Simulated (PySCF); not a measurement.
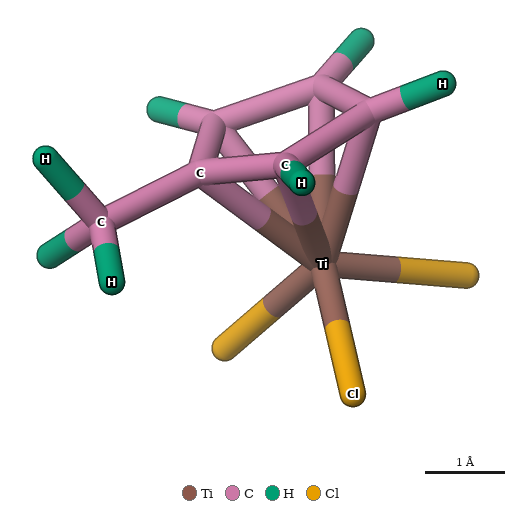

C6H7Cl3Ti, before the relaxation. The picture is a stick view, seen at a tilt.

The start comes from GFN2-xTB. Its atoms were then displaced at random by about 0.03 Å.

These are results of PySCF 2.14.0, density-fitted response routines, PBE0-D3(BJ)/def2-SVP geometry optimisation, gas phase, not measurements.

```xyz
17

Ti   -0.2490   -0.4963   -1.3382
C     0.3497    0.4825    0.6048
C     1.2009    1.6907    0.6473
C    -0.9516    0.5137    0.5981
C    -1.5151   -0.8534    0.5478
C    -0.3848   -1.6644    0.5790
C     0.8105   -0.8675    0.6107
H     2.2611    1.5042    0.1718
H     1.4525    1.9863    1.7706
H     0.7833    2.5409    0.2084
H    -1.7015    1.3786    0.7391
H    -2.5205   -1.1533    0.6806
H    -0.4735   -2.7285    0.6405
H     1.7535   -1.2005    0.7359
Cl    1.5841   -0.4278   -2.3363
Cl   -1.2117    1.2859   -2.3474
Cl   -1.2164   -1.9916   -2.4523
```

Where does the relaxation end?

The atom that moves furthest after the best rigid fit is Cl15 (0.20 Å). Largest moves by element: Cl 0.20 Å, H 0.17 Å, C 0.12 Å, Ti 0.10 Å. Near-neighbour distances that change, for instance: Ti1–Cl15 2.088 → 2.209 Å, C2–C4 1.302 → 1.421 Å, Ti1–Cl17 2.101 → 2.200 Å, Ti1–C7 2.249 → 2.336 Å. Among the angles between lasting bonds that change: Ti1–C5–H12 132.1° → 117.9°, Ti1–C4–H11 129.2° → 118.4°, C5–C4–H11 116.7° → 125.9°. Over 12 geometry steps the energy falls by 1.586 eV. Cost: 4.7 min on 2 threads of Intel(R) Xeon(R) Platinum 8259CL CPU @ 2.50GHz, with other jobs on the host.

Final geometry:

```xyz
17

Ti   -0.3128   -0.4230   -1.3512
C     0.3664    0.4960    0.6802
C     1.2538    1.6944    0.6674
C    -1.0545    0.4987    0.6616
C    -1.5079   -0.8377    0.6037
C    -0.3703   -1.6843    0.6111
C     0.7784   -0.8660    0.6659
H     2.2031    1.4733    0.1607
H     1.4803    2.0205    1.6954
H     0.7728    2.5318    0.1430
H    -1.6809    1.3878    0.6249
H    -2.5433   -1.1618    0.5098
H    -0.3829   -2.7694    0.5247
H     1.8103   -1.2102    0.6333
Cl    1.7288   -0.4440   -2.1952
Cl   -1.2198    1.3836   -2.2331
Cl   -1.3499   -2.0906   -2.3420
```

After the run, drawn alike:

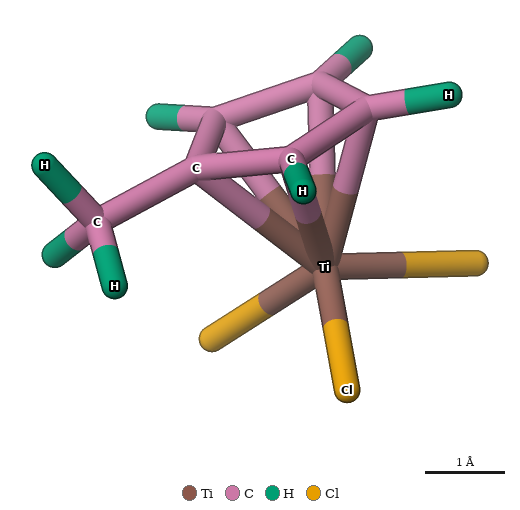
